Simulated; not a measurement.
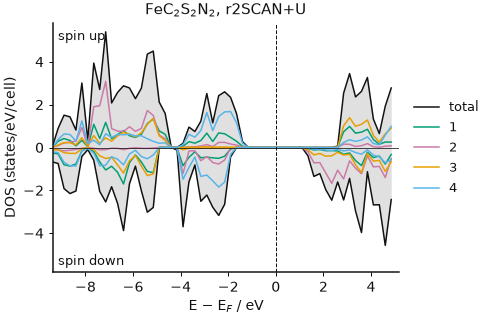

Density of states. Energies are counted from the Fermi level. The partial curves are projected on Löwdin-orthogonalised atomic shells. Spin-down states are drawn negative.

The material is FeC2S2N2, space group C2/m, 7 atoms in the cell.

Level of theory: DFT with r2SCAN, PAW plane waves, Ueff = 4.53 eV on Fe d, spin-polarised, 5×5×3 k mesh, 500 eV cutoff, Gaussian smearing of 0.25 eV.

> The numbered curves are projections. Which is which? The candidates: C, Fe, N, S.

1 is N; 2 is Fe; 3 is C; 4 is S.

> Is there a gap at the Fermi level, and how wide?

There is a gap; over the k points computed it is 2.57 eV.

Gaps of Fe, Co and Ni magnets come out somewhat low on these PAW datasets. The structure was built from a prototype or by substitution, so it need not be a known phase.

Timing: the run behind this (7 atoms in its input) took 19 min of wall time on one thread (processor not recorded). The program was a development build.
